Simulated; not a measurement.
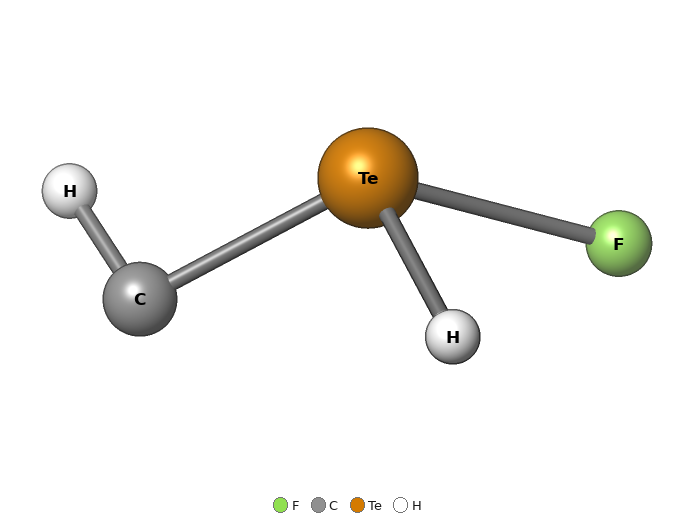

State: charge −1, singlet. Computed geometry: PBE0-D4/def2-TZVPD optimisation. No frequency run is at hand to confirm it as a minimum. Method: RHF-CCSD(T), frozen core/def2-TZVPPD, core potentials on Te.

### What is the T1 diagnostic?

0.023.

Time and hardware: the CCSD(T)/def2-TZVPPD run behind this (5 atoms in its input) took 68 s of wall time on 2 threads of Arm Neoverse V1. The host was shared with other jobs. The program was a development build.
